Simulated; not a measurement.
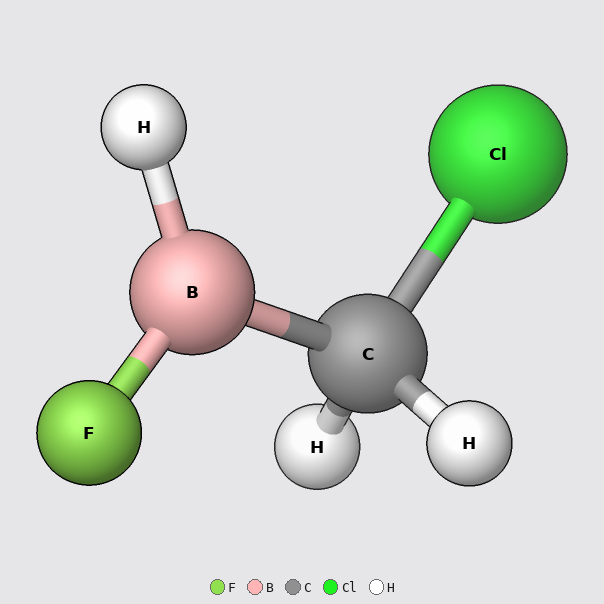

Computed geometry: PBE-D4/def2-SVP optimisation. No frequency run is at hand to confirm it as a minimum.

> Count the atoms of each element.

CH₃BClF, 7 atoms: 1 carbon, 3 hydrogen, 1 boron, 1 chlorine and 1 fluorine.

> How many sets of symmetry-equivalent atoms are there?

6: 1 F, 1 B, 1 C, 1 Cl, 1 H, 2 H.

> How many bonds of each kind are drawn?

2 C–H, 1 B–F, 1 C–B, 1 B–H, 1 C–Cl. Sticks follow a distance rule.

The calculation behind this (7 atoms in its input) took 48 s of wall time on 2 threads of Arm Neoverse V2. The host was shared, so the time is rough. The program was a development build.
